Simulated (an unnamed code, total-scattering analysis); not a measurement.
## aqueous ZnCl2: neutron diffraction with isotope substitution

Two samples of aqueous ZnCl2 (30 H2O, 2 Zn2+ and 4 Cl-; O 31.2, H 62.5, Zn 2.1, Cl 4.2 atom %; 330 K, fixed volume (mean pressure 0.3 GPa); ρ₀ = 0.0946 Å⁻³) differ only in the isotope of H: D (b = 6.6681 fm) and H (b = -3.7395 fm). Other lengths: O 5.8037, Zn 5.68, Cl 9.5792 fm. The data are simulated by ab initio molecular dynamics with the unnamed code (revPBE-D3(BJ), plane waves, PAW default files, Langevin thermostat, no spin, fixed volume, H with the mass of D). The average runs over 0.70 ps of 96 atoms, so shells between rare elements are rough. Mean temperature 325 K, largest m.s.d. 1.05 Å², energy drift -4 meV an atom (last third less first, no steady trend), Langevin friction 10 ps⁻¹; the first quarter of the run is discarded. Start: last frame of a classical run of this cell at the same density and temperature. So short a stretch relaxes bonds and nearest shells but still remembers its start. It is a liquid as far as so short a run tells. The partials come from the cell's reciprocal vectors below 4 Å⁻¹ and from g(r) above; absorption, incoherent and inelastic scattering are left out. F(Q) = Σ ci cj bi bj (Sij − 1), in barn per steradian and atom:

```tsv
Q (Å⁻¹)	2H	1H	difference
0.9	-0.336	-0.165	-0.171
1.2	-0.287	-0.185	-0.102
1.5	-0.149	-0.188	0.039
1.8	0.237	-0.177	0.414
2.1	0.235	-0.143	0.378
2.4	0.229	-0.084	0.313
2.7	0.073	-0.020	0.093
3.0	-0.024	0.014	-0.037
3.3	-0.091	0.023	-0.114
3.6	-0.075	0.012	-0.087
3.9	-0.055	0.005	-0.059
4.2	-0.046	0.022	-0.068
4.5	-0.065	0.061	-0.125
4.8	-0.090	0.081	-0.171
5.1	-0.094	0.070	-0.164
5.4	-0.073	0.046	-0.120
5.7	-0.043	0.031	-0.074
6.0	-0.017	0.024	-0.041
6.3	0.002	0.014	-0.012
6.6	0.010	-0.006	0.016
6.9	0.011	-0.029	0.040
7.2	0.017	-0.043	0.060
7.5	0.035	-0.046	0.081
7.8	0.055	-0.041	0.096
8.1	0.062	-0.033	0.096
8.4	0.059	-0.024	0.083
8.7	0.055	-0.015	0.070
9.0	0.049	-0.007	0.057
9.3	0.032	-0.001	0.034
9.6	0.008	0.004	0.003
9.9	-0.013	0.011	-0.023
10.2	-0.029	0.015	-0.044
10.5	-0.044	0.017	-0.061
10.8	-0.057	0.017	-0.074
```

The first difference in real space, ΔG(r), in barn (from the pair functions, so without the broadening of a finite Q range):

first difference G(r), r (Å) and value: 0.50 -0.420, 0.58 -0.420, 0.66 -0.420, 0.74 -0.420, 0.82 -0.420, 0.90 -0.132, 0.98 7.259, 1.06 0.303, 1.14 -0.420, 1.22 -0.420, 1.30 -0.420, 1.38 -0.418, 1.46 -0.293, 1.54 0.049, 1.62 -0.101, 1.70 -0.245, 1.78 -0.183, 1.86 -0.195, 1.94 -0.179, 2.02 -0.171, 2.10 -0.166, 2.18 -0.099, 2.26 -0.092, 2.34 -0.140, 2.42 -0.171, 2.50 -0.160, 2.58 -0.145, 2.66 -0.106, 2.74 -0.078, 2.82 -0.088, 2.90 -0.061, 2.98 -0.016, 3.06 0.022, 3.14 0.050, 3.22 0.095, 3.30 0.105, 3.38 0.128, 3.46 0.103, 3.54 0.116

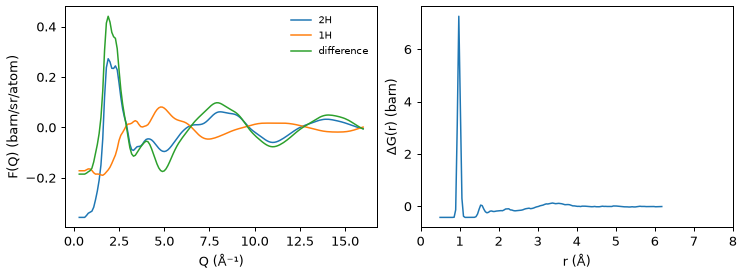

**Question.** Which pairs survive in the difference, and what is the first shell of H?

Pairs without H cancel. ΔG(r) = Σ W [g(r) − 1] with W = 2 c(H) c(j) b(j) Δb, and c(H)² (b₁² − b₂²) for H–H: H–O 0.2359, H–H 0.1191, H–Zn 0.0154, H–Cl 0.0519 barn. At small r, ΔG → −ΣW = -0.422; in this finite cell the H–H term carries (N − 1)/N with N = 60 atoms of H, which gives -0.420.

The first feature, at 0.98 Å, is H–O. n = 4πρ₀ c(O)/W ∫ r² [ΔG − ΔG(0)] dr up to 1.26 Å gives 1.0 O around each H; the coordinates give 1.00 up to 1.26 Å.

Shells of H from the coordinates: O–H at 0.98 Å, 1.0 neighbours to 1.26 Å; H–H at 1.55 Å, 1.0 neighbours to 1.84 Å; H–Cl at 2.22 Å, 0.3 neighbours to 2.84 Å, a soft count (first peaks with a usable minimum only). Counts average over all H, whatever molecule they sit on, and second peaks of a pair (H two bonds away, hydrogen bonds) add features between 1.5 and 2.5 Å that aren't listed. The structure is taken to be the same for both isotopes, which holds least well for H and D.

Cost of the run (unnamed code, dynamics of 920 steps, revPBE-D3(BJ), ZnH30Cl2O15, 96 atoms, k-mesh 1×1×1, cutoff 420 eV): 68 min of wall time on 4 threads of Arm Neoverse V1, shared host.

[Logs are printed without paths, hosts, clocks, repeated set-up lines and the standing remarks that a program may print on its own settings, such as how far it seeks lower states.]
